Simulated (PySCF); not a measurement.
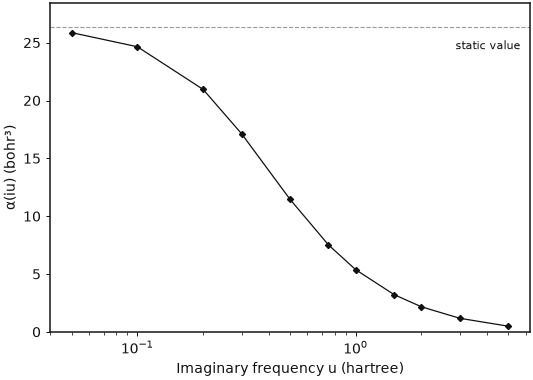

Dipole polarisability at imaginary frequency of Bi⁺ ([Xe] 4f¹⁴ 5d¹⁰ 6s² 6p²). Coupled response at the MN15 level; PySCF, aug-cc-pVTZ-PP with a 60-electron core potential, unrestricted single determinants, no spin-orbit coupling.

Give the static polarisability, its fall-off and C₆.

Answer. The static dipole polarisability is 26.3 bohr³; α(iu) falls to half of it near u = 0.43 hartree. The Casimir–Polder integral gives C₆ = 233 hartree bohr⁶ for two such species.

Limits of the model: close to jj coupling, the high-spin determinant is a model state.
